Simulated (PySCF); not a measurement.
**Geometry relaxation of CH8NSi2**

CH8NSi2, multiplicity 2, SMILES CN([SiH2])[SiH3], computed with PBE0-D3(BJ)/def2-SVP geometry optimisation, gas phase (PySCF 2.14.0).

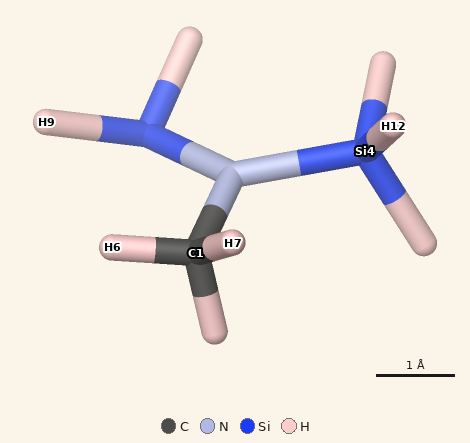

**Figure 1.** The input geometry (stick view, seen at a tilt; atoms are numbered from 1 in the order of the input). Bond lengths as drawn: C–H 1.09 Å, C–N 1.44 Å, H–Si 1.46 to 1.47 Å and N–Si 1.73 to 1.74 Å.

## The input
```
{"job": {"xc": "PBE0", "basis": "def2-SVP", "d3": "d3bj", "grid": 1, "kind": "geom"}, "charge": 0, "multiplicity": 2}
C     -0.253138     1.445887     0.120073
N     -0.049545     0.017885     0.196334
Si     1.579632    -0.541803     0.459507
Si    -1.373543    -0.967720    -0.329215
H     -0.182384     1.809572    -0.910241
H      0.491398     1.971661     0.717477
H     -1.243566     1.706007     0.497076
H      1.509398    -1.948278     0.829419
H      2.157911     0.332025     1.480745
H     -0.993674    -2.346712    -0.052554
H     -1.640113    -0.774605    -1.760287
H     -2.547901    -0.550802     0.443311
```

The first line tells a small driver script what to run in PySCF; the rest is the geometry in Å.

Hardware: 1 CPU thread, shared host.

Command:
```bash
OMP_NUM_THREADS=1 python <driver script> task.json out
```

## Log
```
step   0  E = -676.01506452  max force = 0.016026
step   1  E = -676.01874418  max force = 0.002791
step   2  E = -676.01883418  max force = 0.000498
step   3  E = -676.01884441  max force = 0.000161
optimisation converged
```

## Trajectory as extended XYZ (Å, eV, eV/Å), 4 frames, from step=0 to step=3
```
12
Properties=species:S:1:pos:R:3:forces:R:3 step=0 energy=-18395.30688
C    -0.2531    1.4459    0.1201   -0.0103  -0.1398  -0.1723
N    -0.0495    0.0179    0.1963    0.3870  -0.0306   0.1429
Si    1.5796   -0.5418    0.4595   -0.1615   0.2883  -0.8241
Si   -1.3735   -0.9677   -0.3292    0.2799   0.1668   0.1262
H    -0.1824    1.8096   -0.9102    0.0208   0.2595  -0.3092
H     0.4914    1.9717    0.7175    0.2158   0.2976   0.2305
H    -1.2436    1.7060    0.4971   -0.3463   0.2193   0.1856
H     1.5094   -1.9483    0.8294    0.0195  -0.7507   0.3155
H     2.1579    0.3320    1.4808    0.3437   0.3175   0.5810
H    -0.9937   -2.3467   -0.0525    0.0321  -0.6941   0.0560
H    -1.6401   -0.7746   -1.7603   -0.2151   0.0041  -0.5464
H    -2.5479   -0.5508    0.4433   -0.5657   0.0619   0.2143
12
Properties=species:S:1:pos:R:3:forces:R:3 step=1 energy=-18395.40701
C    -0.2486    1.4808    0.1014   -0.0054   0.0781   0.0022
N    -0.0331    0.0419    0.1763   -0.0167  -0.0327   0.0187
Si    1.5910   -0.5408    0.4611    0.0982  -0.0265   0.0958
Si   -1.3599   -0.9799   -0.3352   -0.1435  -0.0297  -0.0845
H    -0.1831    1.8726   -0.9310    0.0003  -0.0209   0.0199
H     0.4973    2.0214    0.7089   -0.0379  -0.0235  -0.0231
H    -1.2447    1.7510    0.4955    0.0390  -0.0178  -0.0048
H     1.5169   -1.9691    0.9154   -0.0485   0.0081  -0.0454
H     2.2035    0.2987    1.5514   -0.0206   0.0209  -0.0481
H    -1.0064   -2.4067   -0.0819    0.0387   0.0410   0.0132
H    -1.6809   -0.8089   -1.7920    0.0367   0.0042   0.0449
H    -2.5973   -0.6071    0.4244    0.0598  -0.0012   0.0114
12
Properties=species:S:1:pos:R:3:forces:R:3 step=2 energy=-18395.40945
C    -0.2490    1.4792    0.0969   -0.0022  -0.0041   0.0049
N    -0.0328    0.0397    0.1786   -0.0002   0.0256  -0.0047
Si    1.5909   -0.5424    0.4754   -0.0010  -0.0166  -0.0091
Si   -1.3599   -0.9810   -0.3386   -0.0040  -0.0171   0.0091
H    -0.1857    1.8641   -0.9373   -0.0008  -0.0027   0.0006
H     0.4961    2.0227    0.7003   -0.0043  -0.0023  -0.0046
H    -1.2435    1.7490    0.4926    0.0065  -0.0009  -0.0023
H     1.4935   -1.9722    0.9172    0.0003   0.0102   0.0059
H     2.1978    0.3128    1.5538   -0.0084  -0.0060   0.0020
H    -0.9885   -2.4027   -0.0864    0.0043   0.0132  -0.0044
H    -1.6760   -0.8023   -1.7926    0.0011   0.0045   0.0089
H    -2.5878   -0.6144    0.4354    0.0088  -0.0038  -0.0064
12
Properties=species:S:1:pos:R:3:forces:R:3 step=3 energy=-18395.40973
C    -0.2478    1.4803    0.0901    0.0004  -0.0082   0.0010
N    -0.0320    0.0415    0.1765   -0.0005   0.0017  -0.0038
Si    1.5880   -0.5447    0.4843    0.0014   0.0004  -0.0035
Si   -1.3577   -0.9819   -0.3389    0.0083   0.0047   0.0056
H    -0.1867    1.8611   -0.9457   -0.0003  -0.0004  -0.0016
H     0.4985    2.0257    0.6898    0.0025   0.0032  -0.0001
H    -1.2412    1.7517    0.4869   -0.0018   0.0033   0.0003
H     1.4848   -1.9719    0.9319   -0.0028   0.0027   0.0042
H     2.1886    0.3115    1.5650    0.0000  -0.0010   0.0026
H    -0.9779   -2.4016   -0.0934    0.0004  -0.0019  -0.0030
H    -1.6777   -0.7964   -1.7905   -0.0042   0.0003  -0.0028
H    -2.5840   -0.6225    0.4395   -0.0035  -0.0047   0.0011
```

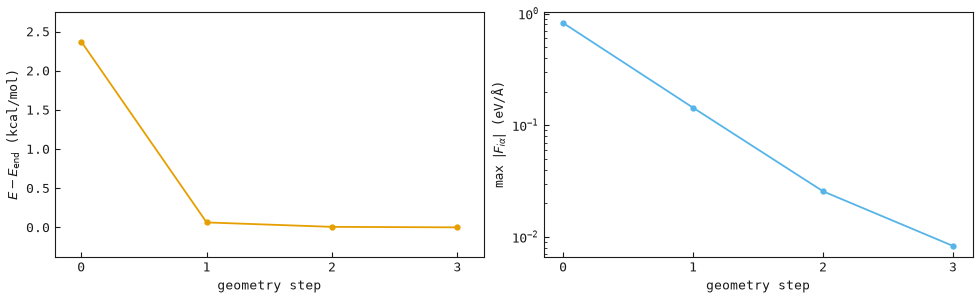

**Figure 2.** Progress of the relaxation, step by step (steps are counted from 0).

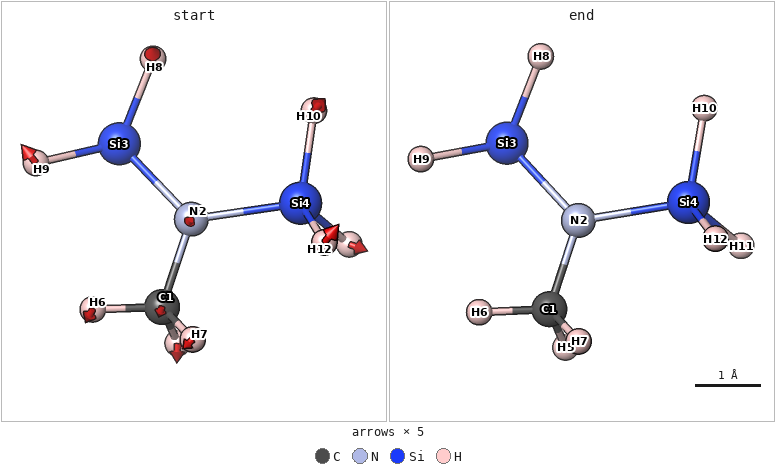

**Figure 3.** Before (left) and after (right) the relaxation, at one scale (ball-and-stick view, seen at a tilt). The red arrows give the displacements, magnified 5 times. H12 moves most after the best rigid fit: 0.083 Å. By element the largest moves are H 0.083 Å, C 0.040 Å, N 0.037 Å, Si 0.015 Å. Among the contacts that change: Si3–H8 1.456 → 1.499 Å, Si4–H10 1.457 → 1.490 Å, Si4–H11 1.468 → 1.498 Å, N2–Si4 1.732 → 1.752 Å. Among the angles that change: H8–Si3–H9 114.7° → 110.8°, N2–Si4–H12 106.9° → 109.1°, N2–Si4–H10 106.4° → 108.4°. After 3 geometry steps the energy has fallen by 2.37 kcal/mol. The largest force component goes from 0.82 to 0.0083 eV/Å. (Atoms are counted from 1 in the order of the input.)

## Summary

| quantity | value |
| --- | --- |
| outcome | converged |
| total energy | −676.018844 hartree |
| ⟨S²⟩ | 0.752 |
| dipole moment | 1.03 D |
| point group | C1 |
| wall time | 19 s |
| peak memory | 0.51 GiB |

Hardware: one thread of Arm Neoverse V2. The machine was shared with other jobs.
